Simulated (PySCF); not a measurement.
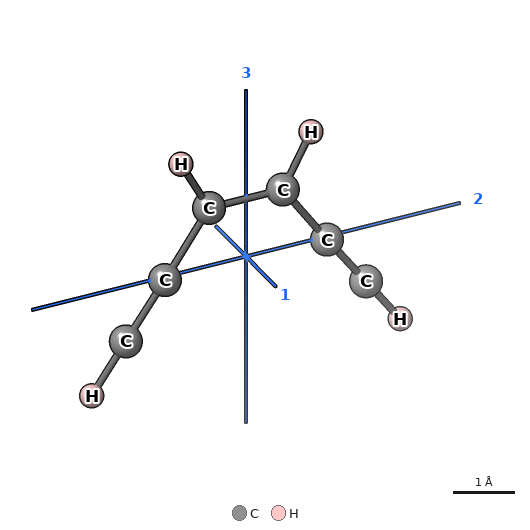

The three principal axes of inertia are drawn and numbered. Distant atoms are faded towards the background colour. The geometry was computed by an optimisation with PBE0-D3(BJ)/def2-SVP. No frequency run is at hand to confirm it as a minimum. Masses are those of the most abundant isotopes; constants are for the rigid equilibrium geometry.

### Which line is the a axis (least moment of inertia), which b and which c?

a is line 2, b is line 3, c is line 1; the moments are 71.0, 200, 271 u Å².

### Classify the rotor and give the rotational constants (cm⁻¹).

An asymmetric top (C2v): A = 0.237, B = 0.0842, C = 0.0621 cm⁻¹. Ray's parameter κ is −0.75, nearer the prolate limit.

The PBE0-D3(BJ)/def2-SVP geometry optimisation behind this (10 atoms in its input) took 27 s on one thread of Intel Xeon Platinum 8259CL, with a peak memory of 0.42 GiB. The host was shared with other jobs, which can slow a run.
